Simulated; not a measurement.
Molecular dynamics of BN2H5 (part 1 of 3)

The run: molecular dynamics of BN2H5. Method and program: RKS r2SCANh/def2-mTZVP.

It belongs to a series of runs on one base structure; here: dynamics from the start. Figures and captions count atoms from 1; the log counts them from 0 in places.

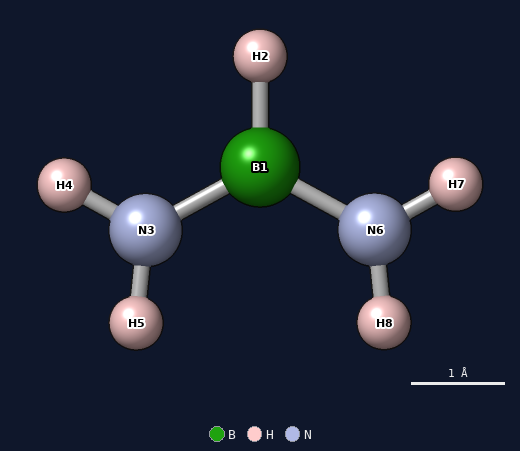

*The input geometry (ball-and-stick view, seen on its broad side; atoms are numbered from 1 in the order of the input).*

Bond lengths as drawn: B–H 1.20 Å, B–N 1.41 Å and H–N 1.00 to 1.01 Å.

Input
```yaml
crystal:
  periodic: [false, false, false]
  atoms:
    - { symbol: B, position_ang: [-0.001584, -0.254628, -0.150166] }
    - { symbol: H, position_ang: [-0.006327, -0.872498, 0.874892] }
    - { symbol: "N", position_ang: [1.237218, 0.059146, -0.747181] }
    - { symbol: H, position_ang: [2.112754, -0.211432, -0.336199] }
    - { symbol: H, position_ang: [1.34197, 0.591337, -1.595852] }
    - { symbol: "N", position_ang: [-1.235842, 0.13038, -0.713855] }
    - { symbol: H, position_ang: [-2.114044, -0.089744, -0.279029] }
    - { symbol: H, position_ang: [-1.334145, 0.64744, -1.572611] }
basis:
  gaussian: { orbitals: def2-mTZVP }
hamiltonian:
  xc: r2scanh
md:
  timestep: 0.25
  n_steps: 300
  ensemble: nve
  temperature: 700.0
  initial_velocities: maxwell_boltzmann
  seed: 952282
```

Command:
```bash
dft run input.yaml --threads 1 --pin off --max-ram 2048MiB --backend cpu --events-out ev --progress --plain --runs-dir out
```

Output
```
Engine: dft, aarch64-unknown-linux-gnu
Functional definition: r2SCANh
  parameter a = 0.1
  parameter k0 = 0.174
  parameter k1 = 0.065
  parameter a1 = 4.9479
  exchange = (1 - a)*r2scan_x(k0 = k0, k1 = k1, a1 = a1) + a*exact_x
  correlation = r2scan_c
709 factors; integrals over basis functions are off by at most 6.8e-4 eV
mean field evaluation 1: about -3727.5318 eV, gradient 7.7e1 eV
mean field evaluation 2: about -3717.3533 eV, gradient 1.0e2 eV
mean field evaluation 4: about -3738.6696 eV, gradient 2.2e0 eV
mean field evaluation 8: about -3738.6806 eV, gradient 8.2e-2 eV
mean field -3738.68056537 eV, -137.3939766088 hartree, gradient 6.2e-6 eV, S^2 0.000000; 0 other end points of the search recorded, 0 dependent functions left out
the calculation of the forces begins
reference -3738.68057489 eV, -137.3939769586 hartree; 12, 12 occupied and 60, 60 virtual orbitals, 709 factors
md step     0: t =     0.00 fs  T =   700.0 K  F+E_penalty+E_count = -3738.68056537 eV  E_kin = 0.542892 eV  conserved = -3738.13767338 eV  (24 SCF iters)
these checks for a lower state are left out or cut short: starts, cluster_reference, orbital_swaps, neighbouring_geometries, increment
709 factors; integrals over basis functions are off by at most 6.8e-4 eV
mean field evaluation 16: about -3738.6743 eV, gradient 9.8e-1 eV
mean field -3738.67578523 eV, -137.3938009418 hartree, gradient 5.9e-5 eV, S^2 0.000000; 0 other end points of the search recorded, 0 dependent functions left out
the calculation of the forces begins
reference -3738.67579478 eV, -137.3938012927 hartree; 12, 12 occupied and 60, 60 virtual orbitals, 709 factors
md step     1: t =     0.25 fs  T =   693.9 K  F+E_penalty+E_count = -3738.67578523 eV  E_kin = 0.538154 eV  conserved = -3738.13763120 eV  (25 SCF iters)
[... from here on the SCF iterations and repeated set-up lines of each step are left out, up to the last step ...]
md step     2: t =     0.50 fs  T =   675.6 K  F+E_penalty+E_count = -3738.66149885 eV  E_kin = 0.523958 eV  conserved = -3738.13754059 eV  (25 SCF iters)
md step     3: t =     0.75 fs  T =   646.9 K  F+E_penalty+E_count = -3738.63909840 eV  E_kin = 0.501683 eV  conserved = -3738.13741575 eV  (25 SCF iters)
md step     4: t =     1.00 fs  T =   610.2 K  F+E_penalty+E_count = -3738.61053667 eV  E_kin = 0.473265 eV  conserved = -3738.13727150 eV  (25 SCF iters)
md step     5: t =     1.25 fs  T =   568.6 K  F+E_penalty+E_count = -3738.57809305 eV  E_kin = 0.440971 eV  conserved = -3738.13712183 eV  (25 SCF iters)
md step     6: t =     1.50 fs  T =   525.0 K  F+E_penalty+E_count = -3738.54415034 eV  E_kin = 0.407172 eV  conserved = -3738.13697881 eV  (25 SCF iters)
md step     7: t =     1.75 fs  T =   482.4 K  F+E_penalty+E_count = -3738.51099891 eV  E_kin = 0.374147 eV  conserved = -3738.13685219 eV  (25 SCF iters)
md step     8: t =     2.00 fs  T =   443.5 K  F+E_penalty+E_count = -3738.48067600 eV  E_kin = 0.343927 eV  conserved = -3738.13674944 eV  (25 SCF iters)
md step     9: t =     2.25 fs  T =   410.2 K  F+E_penalty+E_count = -3738.45484133 eV  E_kin = 0.318165 eV  conserved = -3738.13667589 eV  (25 SCF iters)
md step    10: t =     2.50 fs  T =   384.3 K  F+E_penalty+E_count = -3738.43468742 eV  E_kin = 0.298052 eV  conserved = -3738.13663493 eV  (25 SCF iters)
md step    11: t =     2.75 fs  T =   366.5 K  F+E_penalty+E_count = -3738.42088202 eV  E_kin = 0.284254 eV  conserved = -3738.13662825 eV  (25 SCF iters)
md step    12: t =     3.00 fs  T =   357.0 K  F+E_penalty+E_count = -3738.41354032 eV  E_kin = 0.276885 eV  conserved = -3738.13665580 eV  (25 SCF iters)
md step    13: t =     3.25 fs  T =   355.2 K  F+E_penalty+E_count = -3738.41222700 eV  E_kin = 0.275511 eV  conserved = -3738.13671573 eV  (25 SCF iters)
md step    14: t =     3.50 fs  T =   360.0 K  F+E_penalty+E_count = -3738.41598937 eV  E_kin = 0.279185 eV  conserved = -3738.13680407 eV  (25 SCF iters)
md step    15: t =     3.75 fs  T =   369.4 K  F+E_penalty+E_count = -3738.42342516 eV  E_kin = 0.286511 eV  conserved = -3738.13691457 eV  (25 SCF iters)
md step    16: t =     4.00 fs  T =   381.3 K  F+E_penalty+E_count = -3738.43278817 eV  E_kin = 0.295750 eV  conserved = -3738.13703840 eV  (26 SCF iters)
md step    17: t =     4.25 fs  T =   393.2 K  F+E_penalty+E_count = -3738.44213454 eV  E_kin = 0.304970 eV  conserved = -3738.13716412 eV  (25 SCF iters)
md step    18: t =     4.50 fs  T =   402.6 K  F+E_penalty+E_count = -3738.44950868 eV  E_kin = 0.312231 eV  conserved = -3738.13727810 eV  (25 SCF iters)
md step    19: t =     4.75 fs  T =   407.2 K  F+E_penalty+E_count = -3738.45316161 eV  E_kin = 0.315796 eV  conserved = -3738.13736546 eV  (24 SCF iters)
md step    20: t =     5.00 fs  T =   405.3 K  F+E_penalty+E_count = -3738.45178492 eV  E_kin = 0.314373 eV  conserved = -3738.13741172 eV  (25 SCF iters)
md step    21: t =     5.25 fs  T =   396.3 K  F+E_penalty+E_count = -3738.44473330 eV  E_kin = 0.307328 eV  conserved = -3738.13740547 eV  (25 SCF iters)
md step    22: t =     5.50 fs  T =   380.2 K  F+E_penalty+E_count = -3738.43219596 eV  E_kin = 0.294855 eV  conserved = -3738.13734115 eV  (25 SCF iters)
md step    23: t =     5.75 fs  T =   358.5 K  F+E_penalty+E_count = -3738.41527335 eV  E_kin = 0.278052 eV  conserved = -3738.13722178 eV  (25 SCF iters)
md step    24: t =     6.00 fs  T =   333.8 K  F+E_penalty+E_count = -3738.39591864 eV  E_kin = 0.258858 eV  conserved = -3738.13706051 eV  (26 SCF iters)
md step    25: t =     6.25 fs  T =   309.2 K  F+E_penalty+E_count = -3738.37672144 eV  E_kin = 0.239841 eV  conserved = -3738.13688050 eV  (25 SCF iters)
md step    26: t =     6.50 fs  T =   288.6 K  F+E_penalty+E_count = -3738.36054136 eV  E_kin = 0.223830 eV  conserved = -3738.13671170 eV  (25 SCF iters)
md step    27: t =     6.75 fs  T =   275.2 K  F+E_penalty+E_count = -3738.35004126 eV  E_kin = 0.213456 eV  conserved = -3738.13658518 eV  (26 SCF iters)
md step    28: t =     7.00 fs  T =   271.6 K  F+E_penalty+E_count = -3738.34720660 eV  E_kin = 0.210680 eV  conserved = -3738.13652624 eV  (25 SCF iters)
md step    29: t =     7.25 fs  T =   279.0 K  F+E_penalty+E_count = -3738.35295602 eV  E_kin = 0.216408 eV  conserved = -3738.13654825 eV  (25 SCF iters)
md step    30: t =     7.50 fs  T =   296.9 K  F+E_penalty+E_count = -3738.36693690 eV  E_kin = 0.230288 eV  conserved = -3738.13664903 eV  (25 SCF iters)
md step    31: t =     7.75 fs  T =   323.3 K  F+E_penalty+E_count = -3738.38755886 eV  E_kin = 0.250747 eV  conserved = -3738.13681141 eV  (25 SCF iters)
md step    32: t =     8.00 fs  T =   354.9 K  F+E_penalty+E_count = -3738.41225728 eV  E_kin = 0.275250 eV  conserved = -3738.13700751 eV  (25 SCF iters)
md step    33: t =     8.25 fs  T =   387.7 K  F+E_penalty+E_count = -3738.43792240 eV  E_kin = 0.300717 eV  conserved = -3738.13720541 eV  (25 SCF iters)
md step    34: t =     8.50 fs  T =   417.8 K  F+E_penalty+E_count = -3738.46139403 eV  E_kin = 0.324018 eV  conserved = -3738.13737589 eV  (25 SCF iters)
md step    35: t =     8.75 fs  T =   441.5 K  F+E_penalty+E_count = -3738.47991841 eV  E_kin = 0.342421 eV  conserved = -3738.13749752 eV  (24 SCF iters)
md step    36: t =     9.00 fs  T =   456.4 K  F+E_penalty+E_count = -3738.49148877 eV  E_kin = 0.353930 eV  conserved = -3738.13755924 eV  (26 SCF iters)
md step    37: t =     9.25 fs  T =   460.9 K  F+E_penalty+E_count = -3738.49502952 eV  E_kin = 0.357470 eV  conserved = -3738.13755997 eV  (25 SCF iters)
md step    38: t =     9.50 fs  T =   455.0 K  F+E_penalty+E_count = -3738.49042455 eV  E_kin = 0.352918 eV  conserved = -3738.13750668 eV  (25 SCF iters)
md step    39: t =     9.75 fs  T =   439.7 K  F+E_penalty+E_count = -3738.47841812 eV  E_kin = 0.341006 eV  conserved = -3738.13741173 eV  (24 SCF iters)
md step    40: t =    10.00 fs  T =   416.7 K  F+E_penalty+E_count = -3738.46043018 eV  E_kin = 0.323141 eV  conserved = -3738.13728966 eV  (25 SCF iters)
md step    41: t =    10.25 fs  T =   388.3 K  F+E_penalty+E_count = -3738.43833104 eV  E_kin = 0.301176 eV  conserved = -3738.13715515 eV  (25 SCF iters)
md step    42: t =    10.50 fs  T =   357.4 K  F+E_penalty+E_count = -3738.41421083 eV  E_kin = 0.277189 eV  conserved = -3738.13702134 eV  (24 SCF iters)
md step    43: t =    10.75 fs  T =   326.6 K  F+E_penalty+E_count = -3738.39016899 eV  E_kin = 0.253270 eV  conserved = -3738.13689909 eV  (25 SCF iters)
md step    44: t =    11.00 fs  T =   298.3 K  F+E_penalty+E_count = -3738.36813734 eV  E_kin = 0.231341 eV  conserved = -3738.13679669 eV  (25 SCF iters)
md step    45: t =    11.25 fs  T =   274.7 K  F+E_penalty+E_count = -3738.34974184 eV  E_kin = 0.213022 eV  conserved = -3738.13672016 eV  (25 SCF iters)
md step    46: t =    11.50 fs  T =   257.3 K  F+E_penalty+E_count = -3738.33620174 eV  E_kin = 0.199528 eV  conserved = -3738.13667336 eV  (25 SCF iters)
md step    47: t =    11.75 fs  T =   247.1 K  F+E_penalty+E_count = -3738.32826320 eV  E_kin = 0.191605 eV  conserved = -3738.13665837 eV  (25 SCF iters)
md step    48: t =    12.00 fs  T =   244.3 K  F+E_penalty+E_count = -3738.32616322 eV  E_kin = 0.189488 eV  conserved = -3738.13667568 eV  (24 SCF iters)
md step    49: t =    12.25 fs  T =   248.7 K  F+E_penalty+E_count = -3738.32962131 eV  E_kin = 0.192897 eV  conserved = -3738.13672419 eV  (25 SCF iters)
md step    50: t =    12.50 fs  T =   259.2 K  F+E_penalty+E_count = -3738.33785830 eV  E_kin = 0.201057 eV  conserved = -3738.13680119 eV  (25 SCF iters)
md step    51: t =    12.75 fs  T =   274.3 K  F+E_penalty+E_count = -3738.34964388 eV  E_kin = 0.212742 eV  conserved = -3738.13690201 eV  (25 SCF iters)
md step    52: t =    13.00 fs  T =   291.9 K  F+E_penalty+E_count = -3738.36337626 eV  E_kin = 0.226356 eV  conserved = -3738.13701979 eV  (25 SCF iters)
md step    53: t =    13.25 fs  T =   309.5 K  F+E_penalty+E_count = -3738.37719762 eV  E_kin = 0.240052 eV  conserved = -3738.13714520 eV  (25 SCF iters)
md step    54: t =    13.50 fs  T =   324.8 K  F+E_penalty+E_count = -3738.38914796 eV  E_kin = 0.251882 eV  conserved = -3738.13726642 eV  (25 SCF iters)
md step    55: t =    13.75 fs  T =   335.2 K  F+E_penalty+E_count = -3738.39735623 eV  E_kin = 0.259986 eV  conserved = -3738.13736974 eV  (25 SCF iters)
md step    56: t =    14.00 fs  T =   338.9 K  F+E_penalty+E_count = -3738.40025962 eV  E_kin = 0.262819 eV  conserved = -3738.13744042 eV  (25 SCF iters)
md step    57: t =    14.25 fs  T =   334.4 K  F+E_penalty+E_count = -3738.39683340 eV  E_kin = 0.259369 eV  conserved = -3738.13746474 eV  (25 SCF iters)
md step    58: t =    14.50 fs  T =   321.5 K  F+E_penalty+E_count = -3738.38680059 eV  E_kin = 0.249368 eV  conserved = -3738.13743255 eV  (25 SCF iters)
md step    59: t =    14.75 fs  T =   301.0 K  F+E_penalty+E_count = -3738.37078135 eV  E_kin = 0.233441 eV  conserved = -3738.13734034 eV  (24 SCF iters)
md step    60: t =    15.00 fs  T =   274.8 K  F+E_penalty+E_count = -3738.35033635 eV  E_kin = 0.213143 eV  conserved = -3738.13719361 eV  (25 SCF iters)
md step    61: t =    15.25 fs  T =   246.1 K  F+E_penalty+E_count = -3738.32786691 eV  E_kin = 0.190858 eV  conserved = -3738.13700852 eV  (25 SCF iters)
md step    62: t =    15.50 fs  T =   218.6 K  F+E_penalty+E_count = -3738.30635351 eV  E_kin = 0.169543 eV  conserved = -3738.13681068 eV  (26 SCF iters)
md step    63: t =    15.75 fs  T =   196.4 K  F+E_penalty+E_count = -3738.28895064 eV  E_kin = 0.152319 eV  conserved = -3738.13663155 eV  (25 SCF iters)
md step    64: t =    16.00 fs  T =   183.1 K  F+E_penalty+E_count = -3738.27849610 eV  E_kin = 0.141994 eV  conserved = -3738.13650236 eV  (25 SCF iters)
md step    65: t =    16.25 fs  T =   181.3 K  F+E_penalty+E_count = -3738.27702764 eV  E_kin = 0.140580 eV  conserved = -3738.13644717 eV  (25 SCF iters)
md step    66: t =    16.50 fs  T =   192.0 K  F+E_penalty+E_count = -3738.28541287 eV  E_kin = 0.148936 eV  conserved = -3738.13647703 eV  (22 SCF iters)
md step    67: t =    16.75 fs  T =   214.8 K  F+E_penalty+E_count = -3738.30317942 eV  E_kin = 0.166592 eV  conserved = -3738.13658736 eV  (25 SCF iters)
md step    68: t =    17.00 fs  T =   247.3 K  F+E_penalty+E_count = -3738.32858580 eV  E_kin = 0.191827 eV  conserved = -3738.13675920 eV  (26 SCF iters)
md step    69: t =    17.25 fs  T =   286.2 K  F+E_penalty+E_count = -3738.35891297 eV  E_kin = 0.221949 eV  conserved = -3738.13696410 eV  (25 SCF iters)
md step    70: t =    17.50 fs  T =   327.2 K  F+E_penalty+E_count = -3738.39090384 eV  E_kin = 0.253733 eV  conserved = -3738.13717078 eV  (25 SCF iters)
md step    71: t =    17.75 fs  T =   366.1 K  F+E_penalty+E_count = -3738.42125035 eV  E_kin = 0.283899 eV  conserved = -3738.13735127 eV  (25 SCF iters)
md step    72: t =    18.00 fs  T =   399.1 K  F+E_penalty+E_count = -3738.44703204 eV  E_kin = 0.309546 eV  conserved = -3738.13748557 eV  (26 SCF iters)
md step    73: t =    18.25 fs  T =   423.5 K  F+E_penalty+E_count = -3738.46603696 eV  E_kin = 0.328474 eV  conserved = -3738.13756339 eV  (25 SCF iters)
md step    74: t =    18.50 fs  T =   437.6 K  F+E_penalty+E_count = -3738.47693451 eV  E_kin = 0.339351 eV  conserved = -3738.13758352 eV  (25 SCF iters)
md step    75: t =    18.75 fs  T =   440.7 K  F+E_penalty+E_count = -3738.47930603 eV  E_kin = 0.341754 eV  conserved = -3738.13755186 eV  (25 SCF iters)
md step    76: t =    19.00 fs  T =   433.3 K  F+E_penalty+E_count = -3738.47356267 eV  E_kin = 0.336084 eV  conserved = -3738.13747875 eV  (25 SCF iters)
md step    77: t =    19.25 fs  T =   417.0 K  F+E_penalty+E_count = -3738.46079018 eV  E_kin = 0.323414 eV  conserved = -3738.13737650 eV  (25 SCF iters)
md step    78: t =    19.50 fs  T =   393.7 K  F+E_penalty+E_count = -3738.44255841 eV  E_kin = 0.305301 eV  conserved = -3738.13725753 eV  (25 SCF iters)
md step    79: t =    19.75 fs  T =   365.7 K  F+E_penalty+E_count = -3738.42072505 eV  E_kin = 0.283592 eV  conserved = -3738.13713320 eV  (24 SCF iters)
md step    80: t =    20.00 fs  T =   335.6 K  F+E_penalty+E_count = -3738.39725288 eV  E_kin = 0.260240 eV  conserved = -3738.13701317 eV  (24 SCF iters)
md step    81: t =    20.25 fs  T =   305.8 K  F+E_penalty+E_count = -3738.37405080 eV  E_kin = 0.237145 eV  conserved = -3738.13690542 eV  (25 SCF iters)
md step    82: t =    20.50 fs  T =   278.5 K  F+E_penalty+E_count = -3738.35284165 eV  E_kin = 0.216025 eV  conserved = -3738.13681625 eV  (25 SCF iters)
md step    83: t =    20.75 fs  T =   255.7 K  F+E_penalty+E_count = -3738.33505635 eV  E_kin = 0.198306 eV  conserved = -3738.13675050 eV  (25 SCF iters)
md step    84: t =    21.00 fs  T =   238.6 K  F+E_penalty+E_count = -3738.32175217 eV  E_kin = 0.185040 eV  conserved = -3738.13671172 eV  (25 SCF iters)
md step    85: t =    21.25 fs  T =   228.0 K  F+E_penalty+E_count = -3738.31355345 eV  E_kin = 0.176851 eV  conserved = -3738.13670220 eV  (25 SCF iters)
md step    86: t =    21.50 fs  T =   224.2 K  F+E_penalty+E_count = -3738.31061406 eV  E_kin = 0.173891 eV  conserved = -3738.13672290 eV  (25 SCF iters)
md step    87: t =    21.75 fs  T =   226.7 K  F+E_penalty+E_count = -3738.31260375 eV  E_kin = 0.175831 eV  conserved = -3738.13677323 eV  (25 SCF iters)
md step    88: t =    22.00 fs  T =   234.5 K  F+E_penalty+E_count = -3738.31872111 eV  E_kin = 0.181870 eV  conserved = -3738.13685066 eV  (25 SCF iters)
md step    89: t =    22.25 fs  T =   246.0 K  F+E_penalty+E_count = -3738.32773920 eV  E_kin = 0.190789 eV  conserved = -3738.13695033 eV  (25 SCF iters)
md step    90: t =    22.50 fs  T =   259.2 K  F+E_penalty+E_count = -3738.33808868 eV  E_kin = 0.201024 eV  conserved = -3738.13706470 eV  (25 SCF iters)
md step    91: t =    22.75 fs  T =   271.8 K  F+E_penalty+E_count = -3738.34798330 eV  E_kin = 0.210800 eV  conserved = -3738.13718345 eV  (25 SCF iters)
md step    92: t =    23.00 fs  T =   281.5 K  F+E_penalty+E_count = -3738.35558854 eV  E_kin = 0.218295 eV  conserved = -3738.13729369 eV  (25 SCF iters)
md step    93: t =    23.25 fs  T =   286.0 K  F+E_penalty+E_count = -3738.35922788 eV  E_kin = 0.221847 eV  conserved = -3738.13738080 eV  (25 SCF iters)
md step    94: t =    23.50 fs  T =   283.9 K  F+E_penalty+E_count = -3738.35761228 eV  E_kin = 0.220182 eV  conserved = -3738.13743014 eV  (25 SCF iters)
md step    95: t =    23.75 fs  T =   274.2 K  F+E_penalty+E_count = -3738.35006609 eV  E_kin = 0.212637 eV  conserved = -3738.13742942 eV  (25 SCF iters)
md step    96: t =    24.00 fs  T =   257.0 K  F+E_penalty+E_count = -3738.33671232 eV  E_kin = 0.199341 eV  conserved = -3738.13737146 eV  (25 SCF iters)
md step    97: t =    24.25 fs  T =   233.8 K  F+E_penalty+E_count = -3738.31857364 eV  E_kin = 0.181316 eV  conserved = -3738.13725720 eV  (25 SCF iters)
md step    98: t =    24.50 fs  T =   206.9 K  F+E_penalty+E_count = -3738.29754660 eV  E_kin = 0.160449 eV  conserved = -3738.13709735 eV  (25 SCF iters)
md step    99: t =    24.75 fs  T =   179.6 K  F+E_penalty+E_count = -3738.27622263 eV  E_kin = 0.139310 eV  conserved = -3738.13691267 eV  (24 SCF iters)
md step   100: t =    25.00 fs  T =   155.8 K  F+E_penalty+E_count = -3738.25755684 eV  E_kin = 0.120825 eV  conserved = -3738.13673145 eV  (25 SCF iters)
md step   101: t =    25.25 fs  T =   139.0 K  F+E_penalty+E_count = -3738.24442498 eV  E_kin = 0.107841 eV  conserved = -3738.13658445 eV  (25 SCF iters)
md step   102: t =    25.50 fs  T =   132.4 K  F+E_penalty+E_count = -3738.23914598 eV  E_kin = 0.102648 eV  conserved = -3738.13649837 eV  (25 SCF iters)
md step   103: t =    25.75 fs  T =   137.4 K  F+E_penalty+E_count = -3738.24306964 eV  E_kin = 0.106580 eV  conserved = -3738.13648966 eV  (25 SCF iters)
md step   104: t =    26.00 fs  T =   154.4 K  F+E_penalty+E_count = -3738.25632387 eV  E_kin = 0.119763 eV  conserved = -3738.13656045 eV  (25 SCF iters)
md step   105: t =    26.25 fs  T =   181.9 K  F+E_penalty+E_count = -3738.27778182 eV  E_kin = 0.141084 eV  conserved = -3738.13669820 eV  (25 SCF iters)
md step   106: t =    26.50 fs  T =   217.1 K  F+E_penalty+E_count = -3738.30525497 eV  E_kin = 0.168376 eV  conserved = -3738.13687893 eV  (25 SCF iters)
md step   107: t =    26.75 fs  T =   256.3 K  F+E_penalty+E_count = -3738.33586267 eV  E_kin = 0.198790 eV  conserved = -3738.13707311 eV  (25 SCF iters)
md step   108: t =    27.00 fs  T =   295.6 K  F+E_penalty+E_count = -3738.36649061 eV  E_kin = 0.229239 eV  conserved = -3738.13725201 eV  (25 SCF iters)
md step   109: t =    27.25 fs  T =   331.2 K  F+E_penalty+E_count = -3738.39424092 eV  E_kin = 0.256848 eV  conserved = -3738.13739285 eV  (25 SCF iters)
md step   110: t =    27.50 fs  T =   360.1 K  F+E_penalty+E_count = -3738.41679427 eV  E_kin = 0.279313 eV  conserved = -3738.13748176 eV  (25 SCF iters)
md step   111: t =    27.75 fs  T =   380.5 K  F+E_penalty+E_count = -3738.43263770 eV  E_kin = 0.295124 eV  conserved = -3738.13751407 eV  (25 SCF iters)
md step   112: t =    28.00 fs  T =   391.5 K  F+E_penalty+E_count = -3738.44114927 eV  E_kin = 0.303656 eV  conserved = -3738.13749302 eV  (25 SCF iters)
```

Timing: the r2SCANh/def2-mTZVP dynamics run behind this (8 atoms in its input) took 14 min (wall time) on one thread of Arm Neoverse V1, with a peak memory of 0.13 GiB. The host was shared, and the program was a development build.
